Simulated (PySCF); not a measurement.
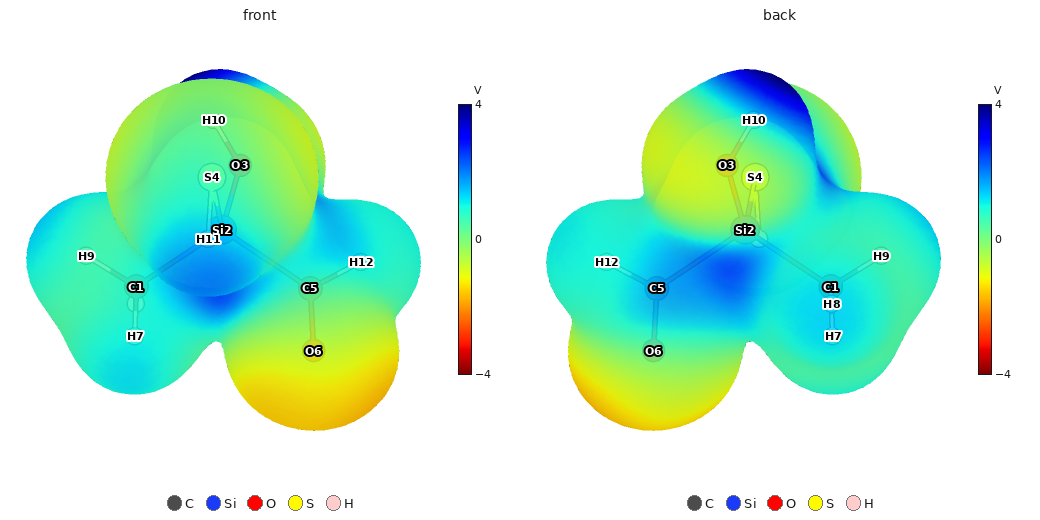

*C2H6O2SSi. The molecular electrostatic potential painted on the density surface at 0.004 e/bohr³, seen from the front and from behind; the colour scale runs from red (negative) to blue (positive).*

Geometry: GFN2-xTB.

Level of theory: PySCF 2.14.0, CAM-B3LYP/def2-SVPD, SCF density, gas phase.

```xyz
12

C     1.4221    0.6028    0.4422
Si   -0.2933   -0.1775    0.2317
O    -0.6252   -1.3878    1.2570
S    -1.8361    1.3261    0.4806
C    -0.5112   -0.9999   -1.4875
O    -0.0692   -0.5412   -2.5091
H     1.6764    1.2266   -0.4097
H     2.1860   -0.1651    0.5236
H     1.4769    1.2240    1.3331
H    -0.8529   -1.2464    2.1731
H    -1.4750    2.0790   -0.5444
H    -1.0973   -1.9410   -1.5166
```

> Which sites attract a positive test charge, and which a negative one?

A positive charge is drawn to the negative regions and a negative charge to the positive ones. The most negative region (about −1.7 V, or −39 kcal/mol for a unit charge) lies over O6, the most positive (about +3.8 V, or +88 kcal/mol for a unit charge) over H10. O6 is a likely acceptor of a hydrogen bond.

Run time: the TDDFT CAM-B3LYP/def2-SVPD run behind this (12 atoms in its input) took 58 s of wall time on one thread of Arm Neoverse N1, with a peak memory of 0.81 GiB. The host was shared with other jobs.
